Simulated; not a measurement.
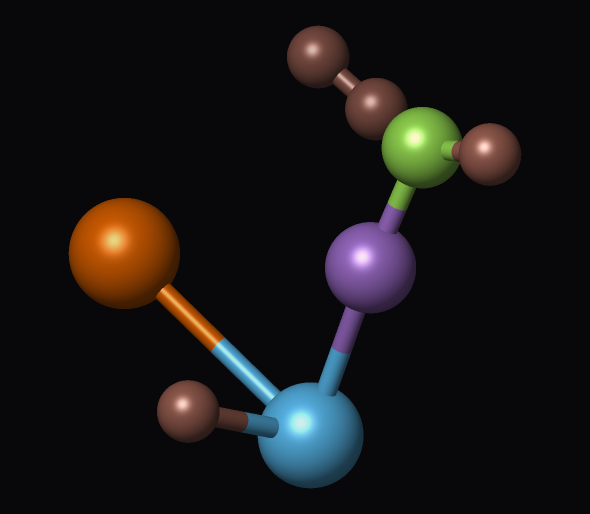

(Drawn from a calculation with the program.)

A ball-and-stick model of a molecule. Colours: oxygen green, silicon blue, boron purple, aluminium orange, hydrogen brown.

What does the picture show?

Formula AlBH₄OSi. Judged by distances it falls into 2 fragments: AlBH2OSi, H2. This geometry has C1 symmetry. Coordination: 1 O bent; 1 Si trigonal pyramidal; 1 B linear.

Time and hardware: the run behind this (8 atoms in its input) took 73 s on 2 threads of Arm Neoverse V2. The host was shared with other jobs. The program was a development build.
